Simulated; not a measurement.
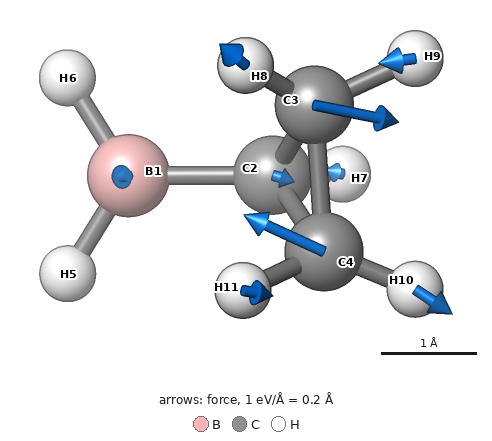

Starting geometry of C3H7B (coarse preliminary run) with the computed forces as blue arrows. Style: ball-and-stick. Shown from a free direction.

The start comes from a force field.

These are results of an electronic-structure code, RKS PBE-D4/def2-SVP, not measurements. (force threshold 0.03 eV/Å; at most 200 steps)

Question: Is this structure relaxed? If not, where do the atoms go?

Answer: It isn't relaxed: the largest force vector, on C3, is 5.05 eV/Å. The final displacements have little in common with the starting forces (cosine between the two patterns 0.06). After 19 accepted moves (20 points after the start) the energy has fallen by 92.4 kJ/mol. Largest force component: 4.9 eV/Å at the start, 0.0073 eV/Å at the end. The line search rejected the trial step at point 15 of the run, counted from 0. H5 moves most after the best rigid fit: 1.37 Å. Largest moves by element: H 1.37 Å, C 0.14 Å, B 0.09 Å. Among the contacts that change: C3–H9 1.174 → 1.101 Å, C3–C4 1.548 → 1.480 Å, C3–H8 1.042 → 1.101 Å, C4–H11 1.157 → 1.101 Å. Bond angles that change, for instance: C3–C4–H11 106.3° → 118.9°, H10–C4–H11 126.0° → 114.5°, C4–C3–H9 110.7° → 118.9°. Among other motions, torsion angles change about B1–C2 by about 90°.

The run behind this (11 atoms in its input) took 30 s on 2 threads of Arm Neoverse V1. Launch command: `dft run in.yaml --threads 2 --pin off --events-out ev --progress --plain --max-ram 4352MiB`. The host was shared with other jobs. The program was a development build.
